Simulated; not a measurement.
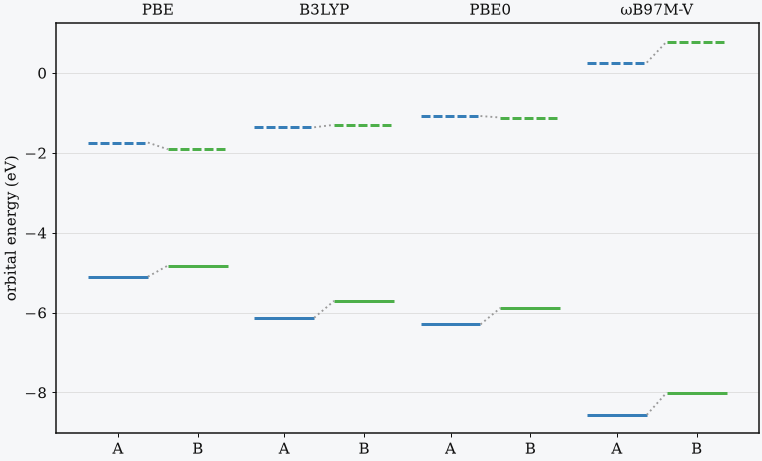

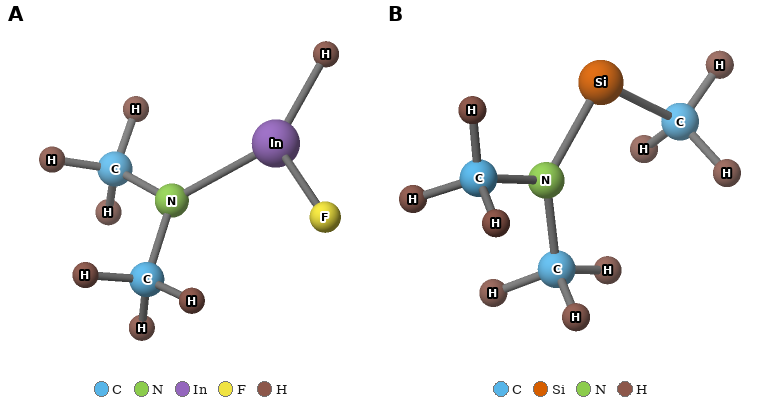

One change: A, C₂H₇FInN (SMILES C[N](C)[InH][F]), becomes B, C₃H₉NSi (SMILES C[Si]N(C)C). InHF (bound through In) on N is replaced by CH₃Si (bound through Si). HOMO (solid) and LUMO (dashed) computed in def2-TZVPP at PBE0-D4/def2-TZVP geometries, both minima by their frequencies, gas phase. Empty levels above zero depend strongly on the basis.

What does the change do to HOMO and LUMO?

PBE: the HOMO rises by 0.28 eV, the LUMO falls by 0.17 eV, and the separation goes from 3.36 to 2.91 eV. B3LYP: the HOMO rises by 0.42 eV, the LUMO rises by 0.06 eV, and the separation goes from 4.77 to 4.41 eV. PBE0: the HOMO rises by 0.41 eV, the LUMO falls by 0.04 eV, and the separation goes from 5.22 to 4.77 eV. ωB97M-V: the HOMO rises by 0.56 eV, the LUMO rises by 0.53 eV, and the separation goes from 8.82 to 8.79 eV.

Do the functionals agree on the effect?

Not on every direction; the HOMO shift lies between 0.28 and 0.56 eV and the LUMO shift between −0.17 and 0.53 eV, while the separations themselves differ by up to 5.9 eV between functionals.

Note: core potentials past krypton; spin-orbit coupling is left out, and with In it can shift these values; one conformer of each flexible molecule.
